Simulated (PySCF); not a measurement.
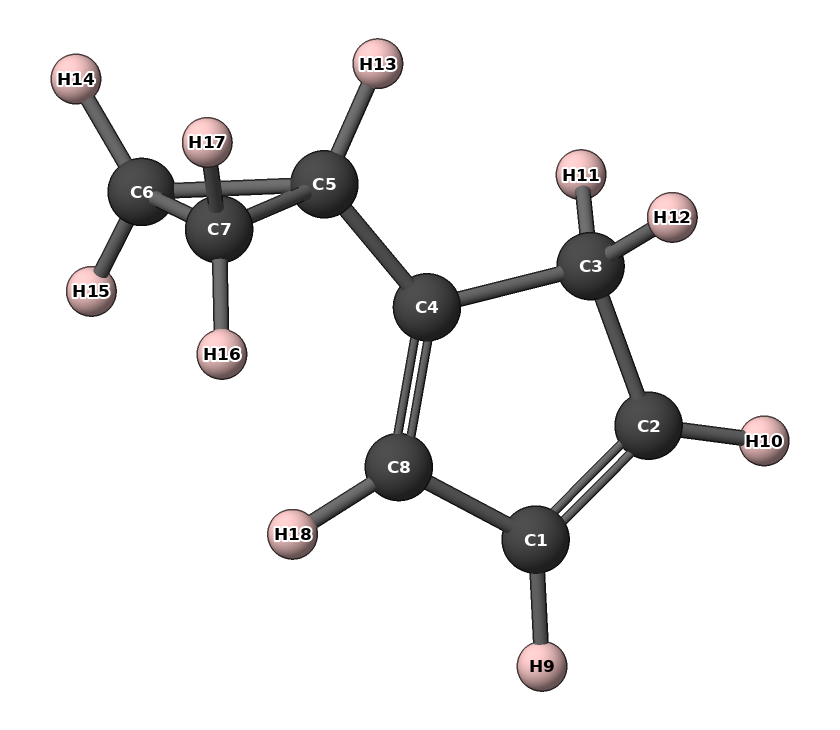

The questions are on isotropic NMR shieldings of the H atoms. Geometry: an end point of a reaction path computed with GFN2-xTB. Properties computed with GIAO PBE0/pcSseg-1 NMR shielding, non-relativistic, gas phase (PySCF 2.14.0).

### Which H atom is the most shielded (lowest chemical shift)?

H15, H16 (31.14 ppm).

### Which H atom is the least shielded (highest chemical shift)?

H9 (25.00 ppm).

### How wide is the range of H shifts?

6.14 ppm.

List the isotropic NMR shieldings of the H atoms.

| atom | σ (ppm) |
| --- | --- |
| H9 | 25.00 |
| H10 | 25.35 |
| H11 | 28.56 |
| H12 | 28.57 |
| H13 | 30.28 |
| H14 | 30.67 |
| H15 | 31.14 |
| H16 | 31.14 |
| H17 | 30.66 |
| H18 | 25.75 |

Timing: the PBE0/pcSseg-1 NMR shielding run behind this (18 atoms in its input) needed 61 s of wall time on one thread of Intel Xeon at 2.5 GHz, with a peak memory of 0.84 GiB. The host was shared with other jobs, which can slow a run.
